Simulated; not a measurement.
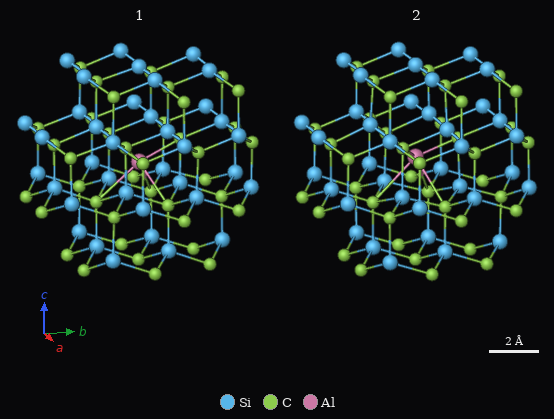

Two geometries of a defect cell of composition Si128C128Al (cell charge +1), drawn at one scale. One is the start of a relaxation, the other its converged end. A ball-and-stick model of the atoms within 5.8 Å of the atom that moves most (axes of the cell of the calculation (origin shifted)), seen slightly off an axis.

Method: DFT, PBEsol, PAW, plane waves. Set-up: plane-wave cutoff 420 eV; k-point mesh 1 × 1 × 1; mesh shifted by (0.25, 0.25, 0.25); collinear spin; atoms relaxed in a fixed cell; force threshold 0.03 eV/Å; at most 80 steps.

Question: Which one is relaxed?

Answer: Structure 2 is the relaxed one. The Al atom moves most: 0.21 Å roughly along [−1 −1 3]. Largest moves by element: Al 0.21 Å, Si 0.21 Å, C 0.11 Å. The lattice vectors keep their values. Among the contacts that change: Al–Si 1.991 → 2.302 Å, Al–Si 2.075 → 2.301 Å, Al–C 2.349 → 2.569 Å, C–Si 1.855 → 2.040 Å. Among the angles between lasting bonds that change: Si–C–Al 60.8° → 70.7°, C–Si–C 108.0° → 117.8°, Si–C–Si 108.2° → 116.7°. After 6 geometry steps the energy has fallen by 7.413 eV per cell of the calculation. Largest force component: 6.5 eV/Å at the start, 0.017 eV/Å at the end. The program noted that the starting moments weren't kept. Cost: 50 s on 1 × NVIDIA GB300 Max-Q with 8 threads of Arm Neoverse-V2, peak memory 3.1 GiB.

Limits of the set-up: the cell is charged, on a uniform background, and energies carry no finite-size correction.
